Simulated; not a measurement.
# 1T-SnBr₂ monolayer: electron bands

1T-SnBr₂ monolayer, a = 4.300 Å in the plane. The plot shows bands taken from a PBE calculation by the program (a plane-wave cutoff of 420 eV and 18 × 18 × 1 k-points). Zero is the top of the valence band.

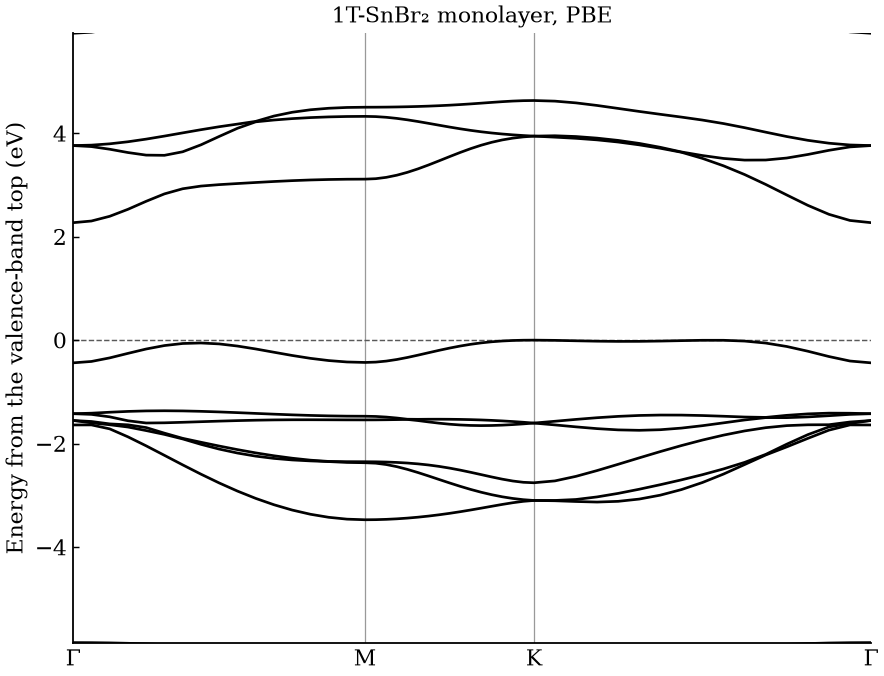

**Where on the path does the valence band peak?** At K. Another maximum, between K and Γ (about 50 % of the way from K), lies only 3 meV lower.

**Where does the lowest empty state lie?** At Γ.

**Is the gap on this path direct, and how large is it?** Indirect, 2.27 eV; the smallest vertical gap is 2.71 eV.

Gaps from PBE tend to fall short of measured ones, often by a third or more. Spin–orbit coupling is left out.

Measured cost: 19 s on 2 threads of Arm Neoverse V1, shared host (SCF, bands and DOS, PBE-D3(BJ), SnBr2, 3 atoms, k-mesh 18×18×1, cutoff 420 eV).
